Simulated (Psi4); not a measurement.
Run report: C₂H₈GaN, property calculation

C₂H₈GaN, computed with MN15/def2-TZVPP, RKS (Psi4 1.11).

The geometry comes from this level: PBE0-D4/def2-TZVP.

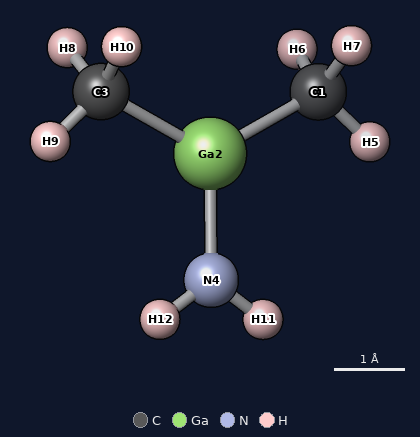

The input geometry (ball-and-stick view, seen at a tilt; atoms are numbered from 1 in the order of the input). Sticks mark near contacts. Bond lengths as drawn: C–Ga 1.97 Å, C–H 1.09 Å, Ga–N 1.82 Å and H–N 1.01 Å.

### The input (c2h8gan.dat)
```
memory 1.6 GB

molecule {
  C     -0.496600     1.795100    -0.383100
  Ga    -0.078800    -0.097900    -0.052000
  C      1.442300    -0.783000     0.989400
  N     -1.206800    -1.333200    -0.779100
  H     -1.389900     1.910300    -0.999000
  H     -0.659300     2.323300     0.559900
  H      0.336100     2.290100    -0.889200
  H      1.414300    -0.397200     2.011600
  H      1.443400    -1.873300     1.034100
  H      2.387700    -0.456700     0.548400
  H     -2.017200    -1.104900    -1.329400
  H     -1.098200    -2.328000    -0.677500
  symmetry c1
}

set globals {
  puream               true
  scf_type             df
  dft_radial_points    99
  dft_spherical_points 590
}

result, w = energy("mn15/def2-TZVPP", return_wfn=True)
oeprop(w, "DIPOLE", "QUADRUPOLE", "MULLIKEN_CHARGES", "LOWDIN_CHARGES", title="MN15")
```

Run on 1 thread of Intel Xeon (Granite Rapids), 12 GiB of memory available, shared host.

Launch command:
```bash
psi4 -i c2h8gan.dat -o c2h8gan.out -n 1
```

### Log
```
Psi4 1.11 release

   => Loading Basis Set <=

    Name: DEF2-TZVPP
    Role: ORBITAL
    Keyword: BASIS

         ---------------------------------------------------------
                                   SCF
                              RKS Reference
                        1 Threads,   1525 MiB Core
         ---------------------------------------------------------

  ==> Geometry <==

    Molecular point group: c1
    Full point group: C1

    Geometry (in Angstrom), charge = 0, multiplicity = 1:

       Center              X                  Y                   Z               Mass
    ------------   -----------------  -----------------  -----------------  -----------------
         C           -0.404752291153     1.907326512694    -0.322596274600    12.000000000000
         GA           0.013047708847     0.014326512694     0.008503725400    68.925573500000
         C            1.534147708847    -0.670773487306     1.049903725400    12.000000000000
         N           -1.114952291153    -1.220973487306    -0.718596274600    14.003074004430
         H           -1.298052291153     2.022526512694    -0.938496274600     1.007825032230
         H           -0.567452291153     2.435526512694     0.620403725400     1.007825032230
         H            0.427947708847     2.402326512694    -0.828696274600     1.007825032230
         H            1.506147708847    -0.284973487306     2.072103725400     1.007825032230
         H            1.535247708847    -1.761073487306     1.094603725400     1.007825032230
         H            2.479547708847    -0.344473487306     0.608903725400     1.007825032230
         H           -1.925352291153    -0.992673487306    -1.268896274600     1.007825032230
         H           -1.006352291153    -2.215773487306    -0.616996274600     1.007825032230

  Running in c1 symmetry.

  Rotational constants: A =      0.18777  B =      0.15977  C =      0.08917 [cm^-1]
  Rotational constants: A =   5629.18298  B =   4789.79163  C =   2673.14442 [MHz]
  Nuclear repulsion =  277.308992428047645

  Charge       = 0
  Multiplicity = 1
  Electrons    = 58
  Nalpha       = 29
  Nbeta        = 29

  ==> Algorithm <==

  SCF Algorithm Type is DF.
  DIIS enabled.
  MOM disabled.
  Fractional occupation disabled.
  Guess Type is SAD.
  Energy threshold   = 1.00e-06
  Density threshold  = 1.00e-06
  Integral threshold = 1.00e-12

  ==> Primary Basis <==

  Basis Set: DEF2-TZVPP
    Blend: DEF2-TZVPP
    Number of shells: 97
    Number of basis functions: 253
    Number of Cartesian functions: 283
    Spherical Harmonics?: true
    Max angular momentum: 3

  ==> DFT Potential <==

   => LibXC <=

    Version 7.1.2

   => Composite Functional: MN15 <=

   MN15 Hybrid Meta-GGA Exchange-Correlation Functional

    Deriv               =              1
    GGA                 =           TRUE
    Meta                =           TRUE

    Exchange Hybrid     =           TRUE
    MP2 Hybrid          =          FALSE

   => Exchange Functionals <=

    1.0000   XC_HYB_MGGA_X_MN15

   => Exact (HF) Exchange <=

    0.4400               HF

   => Correlation Functionals <=

    1.0000   XC_MGGA_C_MN15

   => LibXC Density Thresholds  <==

    XC_MGGA_C_MN15:  1.00E-15
    XC_HYB_MGGA_X_MN15:  1.00E-15

   => Molecular Quadrature <=

    Radial Scheme          =       TREUTLER
    Pruning Scheme         =           NONE
    Nuclear Scheme         =       TREUTLER

    Blocking Scheme        =         OCTREE
    BS radius alpha        =              1
    Pruning alpha          =              1
    Radial Points          =             99
    Spherical Points       =            590
    Total Points           =         662853
    Total Blocks           =           4648
    Max Points             =            256
    Max Functions          =            242
    Weights Tolerance      =       1.00E-15

   => Loading Basis Set <=

    Name: (DEF2-TZVPP AUX)
    Role: JKFIT
    Keyword: DF_BASIS_SCF

  ==> Integral Setup <==

  DFHelper Memory: AOs need 0.302 GiB; user supplied 0.302 GiB.
  SCF_SUBTYPE=INCORE selected. In-core MEM_DF algorithm will be used.
  Using in-core AOs.

  ==> MemDFJK: Density-Fitted J/K Matrices <==

    J tasked:                   Yes
    K tasked:                   Yes
    wK tasked:                   No
    Memory [MiB]:               309
    Algorithm:                 Core
    Schwarz Cutoff:           1E-12
    Mask sparsity (%):       6.9115
    Fitting Condition:        1E-10

   => Auxiliary Basis Set <=

  Basis Set: (DEF2-TZVPP AUX)
    Blend: DEF2-UNIVERSAL-JKFIT
    Number of shells: 183
    Number of basis functions: 637
    Number of Cartesian functions: 802
    Spherical Harmonics?: true
    Max angular momentum: 5

  Cached 10.0% of DFT collocation blocks in 0.757 [GiB].

  Minimum eigenvalue in the overlap matrix is 4.2369591157E-04.
  Reciprocal condition number of the overlap matrix is 5.7043841685E-05.
    Using symmetric orthogonalization.

  ==> Pre-Iterations <==

  SCF Guess: Superposition of Atomic Densities via on-the-fly atomic UHF (no occupation information).

   -------------------------
    Irrep   Nso     Nmo
   -------------------------
     A        253     253
   -------------------------
    Total     253     253
   -------------------------

  ==> Iterations <==

                           Total Energy        Delta E     RMS |[F,P]|

   @DF-RKS iter SAD: -2056.90691677429731   -2.05691e+03   0.00000e+00
   @DF-RKS iter   1: -2058.63189327547434   -1.72498e+00   1.34886e-02 ADIIS/DIIS
   @DF-RKS iter   2: -2004.19456202259789    5.44373e+01   4.27235e-02 ADIIS/DIIS
   @DF-RKS iter   3: -2060.54932024252003   -5.63548e+01   3.05661e-03 ADIIS/DIIS
   @DF-RKS iter   4: -2060.70298188038578   -1.53662e-01   2.31297e-03 ADIIS/DIIS
   @DF-RKS iter   5: -2060.83468702364689   -1.31705e-01   6.47563e-04 ADIIS/DIIS
   @DF-RKS iter   6: -2060.84516138907657   -1.04744e-02   1.85173e-04 ADIIS/DIIS
   @DF-RKS iter   7: -2060.84599176610027   -8.30377e-04   4.66575e-05 DIIS
   @DF-RKS iter   8: -2060.84605908115918   -6.73151e-05   1.40555e-05 DIIS
   @DF-RKS iter   9: -2060.84606199508517   -2.91393e-06   1.23638e-06 DIIS
   @DF-RKS iter  10: -2060.84606204221745   -4.71323e-08   1.36248e-07 DIIS
  Energy and wave function converged.

  ==> Post-Iterations <==

   Electrons on quadrature grid:
      Ntotal   =   57.9999963705 ; deviation = -3.629e-06

    Orbital Energies [Eh]
    ---------------------

    Doubly Occupied:

       1A   -370.073229     2A    -44.888128     3A    -40.351966
       4A    -40.348576     5A    -40.348331     6A    -14.060351
       7A    -10.015388     8A    -10.015357     9A     -5.218905
      10A     -3.720836    11A     -3.706259    12A     -3.705376
      13A     -0.896083    14A     -0.878242    15A     -0.876635
      16A     -0.875415    17A     -0.871190    18A     -0.834846
      19A     -0.718579    20A     -0.708365    21A     -0.504690
      22A     -0.471065    23A     -0.433120    24A     -0.431443
      25A     -0.423509    26A     -0.421873    27A     -0.348156
      28A     -0.304222    29A     -0.291106

    Virtual:

      30A      0.020267    31A      0.046843    32A      0.091174
      33A      0.102238    34A      0.126428    35A      0.146253
      36A      0.149403    37A      0.158984    38A      0.171165
      39A      0.191637    40A      0.193111    41A      0.217303
      42A      0.235256    43A      0.248538    44A      0.255523
      45A      0.268388    46A      0.269351    47A      0.291714
      48A      0.298478    49A      0.312845    50A      0.353898
      51A      0.367722    52A      0.368561    53A      0.384057
      54A      0.399777    55A      0.457922    56A      0.468329
      57A      0.472068    58A      0.477788    59A      0.508242
      60A      0.516085    61A      0.518713    62A      0.528831
      63A      0.540026    64A      0.542828    65A      0.551826
      66A      0.611658    67A      0.624508    68A      0.647749
      69A      0.656461    70A      0.666168    71A      0.702369
      72A      0.761686    73A      0.770588    74A      0.848154
      75A      0.863418    76A      0.895073    77A      0.901971
      78A      0.904128    79A      0.923668    80A      0.929626
      81A      0.937868    82A      0.967606    83A      0.969455
      84A      1.021322    85A      1.023225    86A      1.028531
      87A      1.035322    88A      1.066946    89A      1.091161
      90A      1.091668    91A      1.120934    92A      1.123382
      93A      1.150319    94A      1.154588    95A      1.159486
      96A      1.161052    97A      1.203276    98A      1.212770
      99A      1.241770   100A      1.265888   101A      1.273588
     102A      1.340571   103A      1.366585   104A      1.376667
     105A      1.383427   106A      1.418266   107A      1.453562
     108A      1.491618   109A      1.497927   110A      1.512166
     111A      1.523132   112A      1.532954   113A      1.539165
     114A      1.546797   115A      1.568910   116A      1.585143
     117A      1.585994   118A      1.611869   119A      1.632207
     120A      1.661453   121A      1.664737   122A      1.731891
     123A      1.885047   124A      1.889745   125A      1.911966
     126A      2.025212   127A      2.050802   128A      2.055921
     129A      2.173027   130A      2.193479   131A      2.212427
     132A      2.358966   133A      2.411093   134A      2.413835
     135A      2.419951   136A      2.463784   137A      2.509197
     138A      2.522347   139A      2.550488   140A      2.566599
     141A      2.588064   142A      2.631942   143A      2.711621
     144A      2.755910   145A      2.758494   146A      2.760713
     147A      2.819157   148A      2.831350   149A      2.841568
     150A      2.851822   151A      2.854291   152A      2.872789
     153A      2.891595   154A      2.901411   155A      2.943651
     156A      2.985694   157A      3.009015   158A      3.025884
     159A      3.052947   160A      3.071312   161A      3.087208
     162A      3.097708   163A      3.111621   164A      3.137111
     165A      3.271140   166A      3.278782   167A      3.282427
     168A      3.291841   169A      3.301088   170A      3.358384
     171A      3.397969   172A      3.399744   173A      3.411613
     174A      3.425878   175A      3.459170   176A      3.464890
     177A      3.470974   178A      3.488082   179A      3.490829
     180A      3.524380   181A      3.559511   182A      3.599443
     183A      3.601043   184A      3.646389   185A      3.737754
     186A      3.780688   187A      3.781281   188A      3.790591
     189A      3.827343   190A      3.835387   191A      3.835787
     192A      3.851045   193A      3.900324   194A      3.913640
     195A      3.938464   196A      3.946816   197A      3.964130
     198A      3.985192   199A      4.050040   200A      4.059757
     201A      4.060446   202A      4.085734   203A      4.096989
     204A      4.104077   205A      4.144824   206A      4.166361
     207A      4.193872   208A      4.194764   209A      4.205721
     210A      4.302309   211A      4.382529   212A      4.435841
     213A      4.448974   214A      4.453717   215A      4.465193
     216A      4.479638   217A      4.494022   218A      4.516316
     219A      4.569405   220A      4.607844   221A      4.638049
     222A      4.677395   223A      4.849496   224A      4.913532
     225A      4.919078   226A      4.946329   227A      4.954550
     228A      4.971884   229A      4.974952   230A      4.985706
     231A      5.029057   232A      5.052910   233A      5.085140
     234A      5.190228   235A      5.192059   236A      5.210931
     237A      5.215398   238A      5.325095   239A      5.396800
     240A      5.429996   241A      5.434722   242A      5.441985
     243A      5.468765   244A      5.483464   245A      5.565570
     246A      5.592651   247A      5.974188   248A      5.998172
     249A      6.308022   250A      6.337809   251A     22.433051
     252A     22.601653   253A     31.324135

    Final Occupation by Irrep:
              A
    DOCC [    29 ]
    NA   [    29 ]
    NB   [    29 ]

  @DF-RKS Final Energy: -2060.84606204221745

   => Energetics <=

    Nuclear Repulsion Energy =            277.3089924280476453
    One-Electron Energy =               -3418.2444747043546158
    Two-Electron Energy =                1135.0002701853952658
    DFT Exchange-Correlation Energy =     -54.9108499513054227
    Empirical Dispersion Energy =           0.0000000000000000
    VV10 Nonlocal Energy =                  0.0000000000000000
    Total Energy =                      -2060.8460620422174543

Computation Completed

Properties will be evaluated at   0.000000,   0.000000,   0.000000 [a0]

Properties computed using the SCF density matrix

 Multipole Moments:

 ------------------------------------------------------------------------------------
     Multipole            Electronic (a.u.)      Nuclear  (a.u.)        Total (a.u.)
 ------------------------------------------------------------------------------------

 L = 1.  Multiply by 2.5417464519 to convert [e a0] to [Debye]
 Dipole X            :         -1.0853045            0.9975243           -0.0877802
 Dipole Y            :         -1.1875814            1.0923330           -0.0952484
 Dipole Z            :         -0.6977306            0.6429152           -0.0548154
 Magnitude           :                                                    0.1406497

 ------------------------------------------------------------------------------------

	total time  =         83 seconds =       1.38 minutes

Properties will be evaluated at   0.000000,   0.000000,   0.000000 [a0]

Properties computed using the MN15 density matrix

 Multipole Moments:

 ------------------------------------------------------------------------------------
     Multipole            Electronic (a.u.)      Nuclear  (a.u.)        Total (a.u.)
 ------------------------------------------------------------------------------------

 L = 1.  Multiply by 2.5417464519 to convert [e a0] to [Debye]
 Dipole X            :         -1.0853045            0.9975243           -0.0877802
 Dipole Y            :         -1.1875814            1.0923330           -0.0952484
 Dipole Z            :         -0.6977306            0.6429152           -0.0548154
 Magnitude           :                                                    0.1406497

 L = 2.  Multiply by 1.3450342976 to convert [e a0^2] to [Debye ang]
 Quadrupole XX       :       -175.6696129          148.1818358          -27.4877771
 Quadrupole XY       :         15.4487574          -14.6289996            0.8197578
 Quadrupole XZ       :        -92.6013696           92.6556421            0.0542725
 Quadrupole YY       :       -241.7496741          214.1162818          -27.6333923
 Quadrupole YZ       :         15.7266667          -15.1802431            0.5464235
 Quadrupole ZZ       :       -101.3734837           73.7811766          -27.5923071
 Traceless XX        :         -2.7386893            2.8220711            0.0833818
 Traceless YY        :        -68.8187505           68.7565170           -0.0622335
 Traceless ZZ        :         71.5574399          -71.5785881           -0.0211483

 ------------------------------------------------------------------------------------
  Mulliken Charges: (a.u.)
   Center  Symbol    Alpha    Beta     Spin     Total
       1     C     3.34951  3.34951  0.00000 -0.69902
       2    GA    15.22715 15.22715  0.00000  0.54570
       3     C     3.34952  3.34952  0.00000 -0.69904
       4     N     3.77964  3.77964  0.00000 -0.55928
       5     H     0.41697  0.41697  0.00000  0.16605
       6     H     0.41585  0.41585  0.00000  0.16830
       7     H     0.41576  0.41576  0.00000  0.16848
       8     H     0.41576  0.41576  0.00000  0.16849
       9     H     0.41698  0.41698  0.00000  0.16605
      10     H     0.41585  0.41585  0.00000  0.16830
      11     H     0.39851  0.39851  0.00000  0.20297
      12     H     0.39850  0.39850  0.00000  0.20299

   Total alpha = 29.00000, Total beta = 29.00000, Total charge =  0.00000

  Lowdin Charges: (a.u.)
   Center  Symbol    Alpha    Beta     Spin     Total
       1     C     3.08584  3.08584  0.00000 -0.17169
       2    GA    15.32304 15.32304  0.00000  0.35391
       3     C     3.08586  3.08586  0.00000 -0.17172
       4     N     3.45082  3.45082  0.00000  0.09836
       5     H     0.49894  0.49894  0.00000  0.00213
       6     H     0.49747  0.49747  0.00000  0.00505
       7     H     0.49751  0.49751  0.00000  0.00498
       8     H     0.49752  0.49752  0.00000  0.00495
       9     H     0.49891  0.49891  0.00000  0.00217
      10     H     0.49747  0.49747  0.00000  0.00506
      11     H     0.53331  0.53331  0.00000 -0.06661
      12     H     0.53330  0.53330  0.00000 -0.06659

  Total alpha = 29.00000, Total beta = 29.00000, Total charge = -0.00000

    Psi4 run time: 0:01:23.75
```

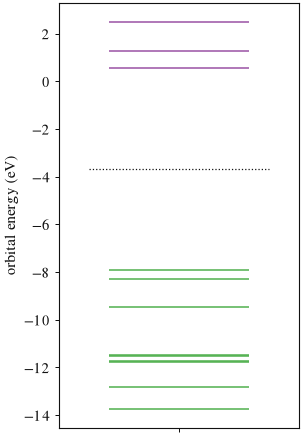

Orbital energies near the frontier; the dotted line parts filled from empty levels, and levels within 0.02 eV of each other stand side by side. Highest filled −7.92 eV, lowest empty 0.55 eV, 8.47 eV apart.

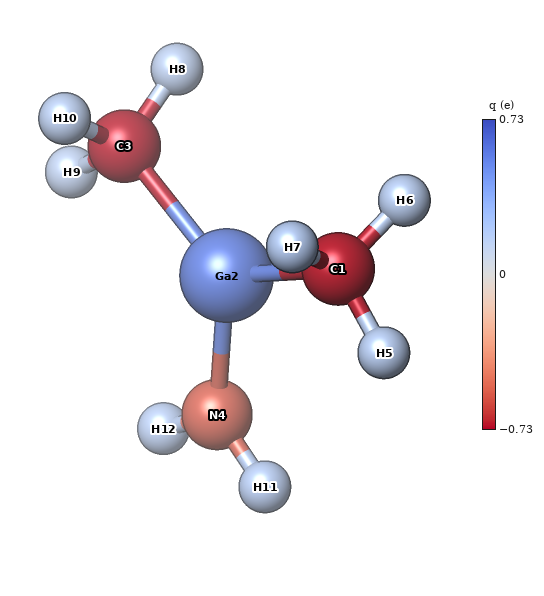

Mulliken charges, as the colour of each atom (ball-and-stick view, seen at a tilt; atoms are numbered from 1 in the order of the input; Mulliken charges depend strongly on the basis). By element: C −0.70, Ga +0.55, N −0.56 and H +0.17 to +0.20 e.

### Key numbers

- outcome: converged
- total energy: −2060.846062 hartree
- basis functions: 253
- HOMO: −7.92 eV
- LUMO: 0.55 eV
- dipole moment: 0.36 D
- wall time: 85 s
- peak memory: 1.4 GiB
